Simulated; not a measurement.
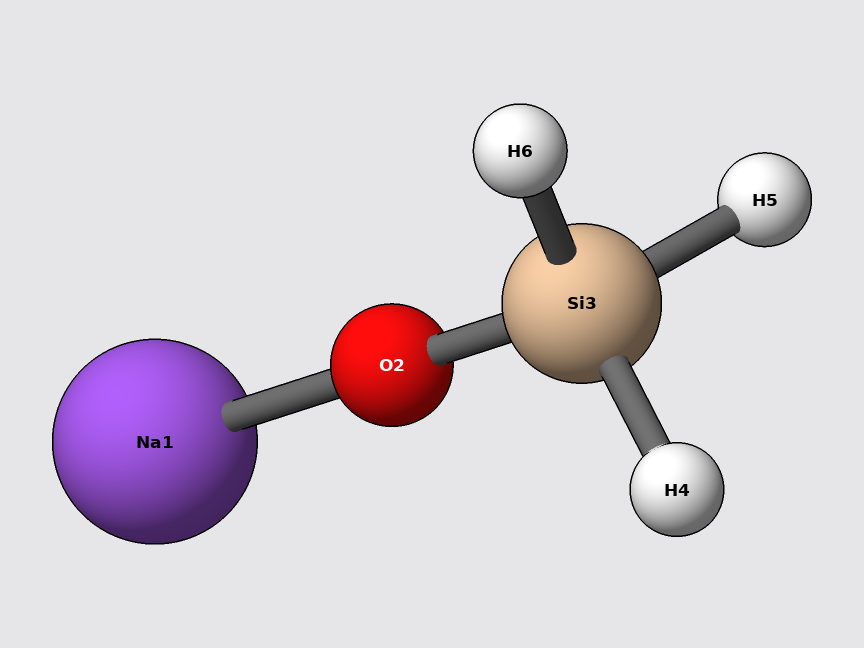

The questions are on Mulliken charges. The computed structure is the end point of a PBE0-D4/def2-TZVP optimisation. No frequency run is at hand to confirm it as a minimum. Level of theory: RKS PBE0-D4/def2-TZVP.

Which atom carries the highest charge (most positive or least negative)?

Answer. Na1 (0.82 e).

And the lowest?

Answer. O2 (−0.82 e).

List the Mulliken charges.

```json
{"atom": "Na1", "value (e)": "0.82"}
{"atom": "O2", "value (e)": "−0.82"}
{"atom": "Si3", "value (e)": "0.32"}
{"atom": "H4", "value (e)": "−0.11"}
{"atom": "H5", "value (e)": "−0.11"}
{"atom": "H6", "value (e)": "−0.11"}
```

Mulliken values depend strongly on the basis set and can even reverse the polarity of a bond.

Cost: the PBE0-D4/def2-TZVP relaxation behind this (6 atoms in its input) took 39 s (wall time) on 2 threads of Arm Neoverse N1. The host was shared, so the time is rough. The program was a development build.
